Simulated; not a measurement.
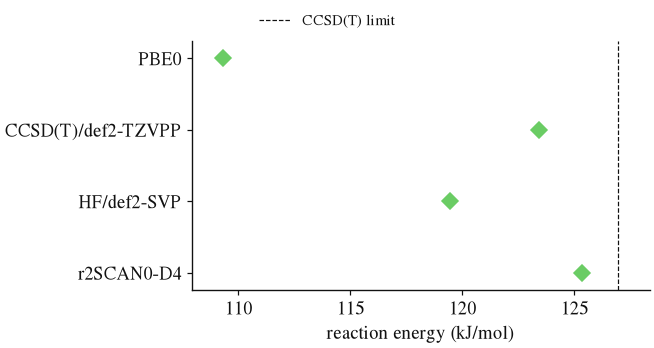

Electronic reaction energy of AlBH₃SOF ([OH][AlH][S]BF) + SiH₄ ([SiH4]) → AlSiH₅O ([OH][AlH][SiH3]) + BH₂SF (FBS) (SMILES in brackets) at several levels (functionals in def2-TZVPP unless a basis is named), isolated molecules at PBE0-D4 triple-zeta geometries, minima by their frequencies, no zero-point or thermal terms. The line is frozen-core CCSD(T) at the basis limit (MP2 extrapolated from triple and quadruple zeta, plus CCSD(T) less MP2 in a smaller set). No dispersion term is added to PBE0. The distance of CCSD(T)/def2-TZVPP and HF/def2-SVP to the limit includes basis error.

What do zero-point energy and temperature add?

Answer. Zero-point change −0.2 kJ/mol; at 298.15 K and 1 bar the CCSD(T) limit plus thermal terms gives an enthalpy of reaction of 127.1 and a free energy of 111.0 kJ/mol (harmonic PBE0-D4 modes, ideal gas).

Give the values.

Answer.
```csv
level,kJ/mol,less CCSD(T) limit
PBE0,109.3,−17.6
CCSD(T)/def2-TZVPP,123.4,−3.5
HF/def2-SVP,119.5,−7.5
r2SCAN0-D4,125.3,−1.6
CCSD(T) limit,126.9,0.0
```

Note: one conformer of each flexible molecule.
